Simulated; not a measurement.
# States layer by layer in 2H-MoSSe under honeycomb AlN

The density of states of 2H-MoSSe under honeycomb AlN, projected onto the atoms of each layer (PBE-D3(BJ), 18 × 18 k-points in the plane). Symbols along the top name the layers, the dashed line is the valence edge. The brightest or darkest 1 % of values share one colour.

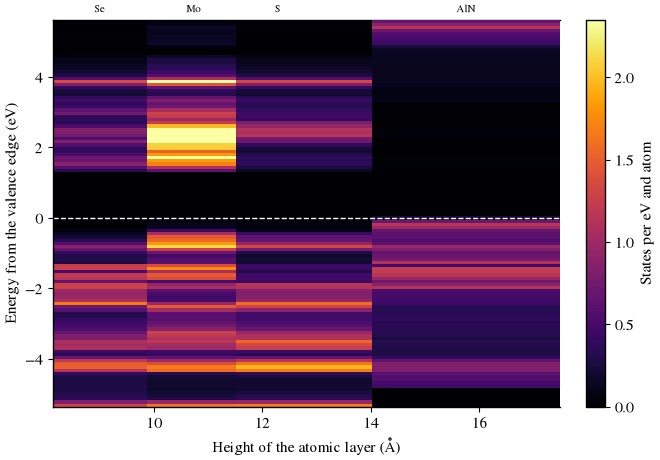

On this mesh of k-points the gap is 1.32 eV, and no layer has states in it. In the top 1 eV of the valence band the Mo layer at 10.7 Å has the most states per atom (0.90 per eV), in the lowest 1 eV of the conduction band the Mo layer at 10.7 Å (1.83). Both sheets share one cell in the plane, so at least one of them is strained.

Values given without a source come from calculations.

Measured cost: 49 s on 2 threads of Intel Xeon at 2.50GHz (Skylake/Cascade Lake), shared host (SCF, bands and DOS, PBE-D3(BJ), AlMoSeSN, 5 atoms, k-mesh 18×18×1, cutoff 420 eV).
